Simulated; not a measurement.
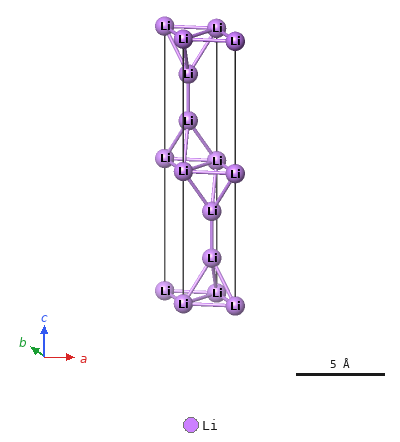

The structure as given in the input (ball-and-stick view of the cell of the calculation, seen slightly off an axis).

**Li: single-point calculation**

- system: Li (P6₃/mmc, 6 atoms in the cell)
- method: DFT PBE, scalar-relativistic, plane waves, PAW, no spin polarisation

The structure was made by a generator, so it may or may not be a known phase.

**The input**
```yaml
crystal:
  lattice:
    - [2.9977769, 0.0, 0.0]
    - [-1.4988885, 2.596151, 0.0]
    - [0.0, 0.0, 15.6578023]
  atoms:
    - { symbol: Li, position: [0.0, 0.0, 0.5] }
    - { symbol: Li, position: [0.0, 0.0, 0.0] }
    - { symbol: Li, position: [0.6666667, 0.3333333, 0.338412] }
    - { symbol: Li, position: [0.3333333, 0.6666667, 0.661588] }
    - { symbol: Li, position: [0.3333333, 0.6666667, 0.838412] }
    - { symbol: Li, position: [0.6666667, 0.3333333, 0.161588] }
basis:
  ecutwfc: 420
kpoints:
  mp_grid: { grid: [6, 6, 1] }
hamiltonian:
  xc: pbe
scf:
  occupations: { method: gaussian, width: 0.1 }
  lower_state_search: "off"
output:
  forces: true
  stress: true
  eigenvalues: true
```

Machine: 4 threads of Arm Neoverse V1, 24 GiB of memory available, shared host.

Launched with:
```bash
dft run input.yaml --threads 4 --pin off --max-ram 8192MiB --backend cpu --events-out ev --progress --plain --runs-dir out
```

**The program's output**
```
Engine: dft, aarch64-unknown-linux-gnu
Pseudopotentials: kind: paw
Pseudopotential: Li, paw, valence charge 3, recommended cutoff 420 eV (normal), Li.paw
Functional definition: PBE
  parameter kappa = 0.804
  parameter beta = 0.06672455060314922
  exchange = pbe_x(kappa = kappa, mu = beta*pi^2/3)
  correlation = pbe_c(beta = beta)
Crystal: 6 atoms, lattice volume = 121.860 Å³
Basis set: ecut = 420 eV, 2297 PW (Γ), exchange–correlation on 48×48×216 points (8 copies of the dense FFT grid, shifted against one another)
Bands: 15, of which v1, the nominal top of the filled ones, is band 9 counted from 1 (8 counted from 0)
Symmetry: 24 space group operations
Space group: P63/mmc (ITA 194), of the structure as read, at distance tolerance 5.0e-5 Å
k-points: 7 of 36
Non-local potential: Li, projectors of the file, l = 0: 3, l = 1: 2, l = 2: 1
PAW form: soft (Blöchl's): semilocal exchange-correlation on the pseudo side does not see the compensation charge
PAW one-centre angular grid: Li, 110 points (default); XC on 64 Gauss nodes
Initial density: superposition of atomic densities (neutral atoms: chi_scale 0, normalization atom), corrected by the library's trained network
Initial wavefunctions: pseudopotential atomic-orbital guess
Functional: x = pbe(κ = 0.804, μ = 0.2195149727645171), c = pbe(β = 0.06672455060314922)
SCF iter   1: F=—  HF=-1227.806395 eV  |F-HF|=—  |Δ(HF+E_count)|=         —  Δρ=2.24e-3  dr2=8.08e-2  ethr=1.77e-3  ⟨swp⟩=4.6  Hψ=505  notcnv=0
preconditioner: auto → none  [metal: Δε(μ)=0.084 eV  Ē_g=3.963 eV  σ=0.100 eV  W_gap=0.41  n_scr=8 (ndim 8)  ℏωp=8.2 eV  f_vac=0.000  D(μ)=7.62/eV (n_scr^D=82)  sad-step TF]
SCF iter   2: F=—  HF=-1227.799836 eV  |F-HF|=—  |Δ(HF+E_count)|=   6.56e-3  Δρ=5.76e-4  dr2=4.33e-3  ethr=4.49e-4  ⟨swp⟩=1.0  Hψ=161  notcnv=0
SCF iter   3: F=—  HF=-1227.799503 eV  |F-HF|=—  |Δ(HF+E_count)|=   3.33e-4  Δρ=1.45e-4  dr2=6.09e-5  ethr=2.41e-5  ⟨swp⟩=1.0  Hψ=100  notcnv=0
SCF iter   4: F=—  HF=-1227.799498 eV  |F-HF|=—  |Δ(HF+E_count)|=   4.27e-6  Δρ=3.18e-5  dr2=7.45e-6  ethr=3.39e-7  ⟨swp⟩=1.0  Hψ=100  notcnv=0
iter 5 did not close the SCF: its close was put off for the readings that it lacked (scf_convergence_deferred on its scf_iter line)
SCF iter   5: F=-1227.799498 eV  HF=-1227.799498 eV  |F-HF|=4.44e-8  |Δ(HF+E_count)|=   3.37e-7  Δρ=3.85e-6  dr2=7.69e-8  ethr=4.14e-8  ⟨swp⟩=1.0  Hψ=100  notcnv=0
SCF iter   6: F=-1227.799498 eV  HF=-1227.799498 eV  |F-HF|=3.00e-11  |Δ(HF+E_count)|=   7.04e-9  Δρ=2.93e-7  dr2=1.64e-10  ethr=4.27e-10  ⟨swp⟩=3.6  Hψ=359  notcnv=0
SCF 1 converged in 6 iterations: F = -1227.799498 eV  dr2 = 1.64e-10
  greatest PAW one-centre occupation: 1.000 electrons in one spin orbital (limit 2), on the Li atom at site 1 (counted from 0), in its partial waves of l = 0
SCF converged after 6 iterations
Free energy (F): -1227.799498 eV
Harris-Foulkes:  -1227.799498 eV  (|F-HF|=3.00e-11)
Internal energy: -1227.755854 eV  (E = F + TS)
E sigma→0 (E₀):  -1227.777676 eV
Entropy (-TS):   -0.043644 eV (-7.274 meV/atom)
Fermi energy:    1.051669 eV
--- Per-component energies (eV) ---
  E_band       = -548.364868
  E_kinetic    = 127.502879
  E_local      = -797.011512  (includes V_loc(G=0)·N_el)
  E_nonlocal   = -199.469004
  E_hartree    = 237.117806
  E_xc         = -60.418923
  E_vxc        = -77.775734  (∫ρ·V_xc dr)
  E_paw        = -126.075125  (= ΣΔE_a)
  E_vpaw       = -75.847175  (= ΣTr[D̂ρ^β])
  E_aug_tail   = 0.000067  (compensation charges beyond the density's cutoff)
  E_ewald      = -409.402043
  E_smearing   = -0.043644  (= −TS)
  E_closure    = 0.000000  (closes the sum)
  Σ components = -1227.799498   (vs F -1227.799498, Δ=0.00e0)
--- Forces (eV/Å), atoms counted from 1 ---
  atom   1  Li    -0.00000000     0.00000000     0.00000000
  atom   2  Li     0.00000000    -0.00000000     0.00000000
  atom   3  Li     0.00000000    -0.00000000     0.01502284
  atom   4  Li     0.00000000     0.00000000    -0.01502284
  atom   5  Li    -0.00000000     0.00000000     0.01502284
  atom   6  Li    -0.00000000    -0.00000000    -0.01502284
  max |Σ_I F_I| component: 4.05e-18 eV/Å
--- Stress (GPa, compression-positive) ---
        0.667399       0.000000       0.000000
        0.000000       0.667399       0.000000
        0.000000       0.000000      -0.854048
  P = ⅓ Tr σ = 0.1602 GPa (1.602 kbar)
--- Band table (eV; the first three rows and the last of 7) ---
  k-point 0: bands = ["-45.6028", "-45.6026", "-45.5937", "-45.5934", "-45.4203", "-45.4203", "-2.5490", "-2.1320", "-2.0503", "-0.7666", "-0.7456", "0.6628", "3.4091", "5.7025", "6.0847"]
  k-point 1: bands = ["-45.5989", "-45.5988", "-45.5899", "-45.5898", "-45.4166", "-45.4166", "-2.0890", "-1.6677", "-1.5804", "-0.2748", "-0.2420", "1.2665", "3.6277", "6.0461", "6.2842"]
  k-point 2: bands = ["-45.5912", "-45.5911", "-45.5825", "-45.5824", "-45.4092", "-45.4092", "-0.7231", "-0.2897", "-0.2088", "1.1424", "1.1782", "3.0486", "3.9431", "5.4639", "6.2907"]
  k-point 6: bands = ["-45.5854", "-45.5854", "-45.5770", "-45.5770", "-45.4036", "-45.4036", "2.6937", "2.6937", "2.9833", "3.0220", "3.1531", "3.1531", "4.2241", "4.2484", "4.2484"]
```

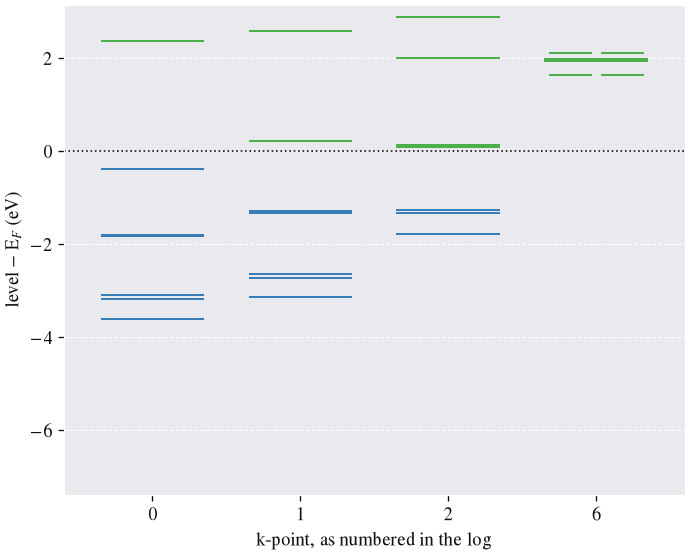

Kohn–Sham levels near the Fermi level (dotted) at the few k-points that the log prints; levels within 0.02 eV of each other stand side by side. The system is metallic on the full mesh.

**Results in brief**

```csv
quantity,value
outcome,converged
space group (tolerance 0.01 Å),P6₃/mmc (194)
electrons treated,18
free energy,−1227.7995 eV
Fermi energy,1.052 eV
gap on the k-point mesh,none (metallic)
pressure,0.16 GPa
largest force (length of the vector),0.015 eV/Å
peak memory,0.32 GiB
```

The PBE single point behind this (6 atoms in its input) took 0.39 s of wall time on 4 threads of Arm Neoverse V1. The machine was shared with other jobs. The program was a development build.
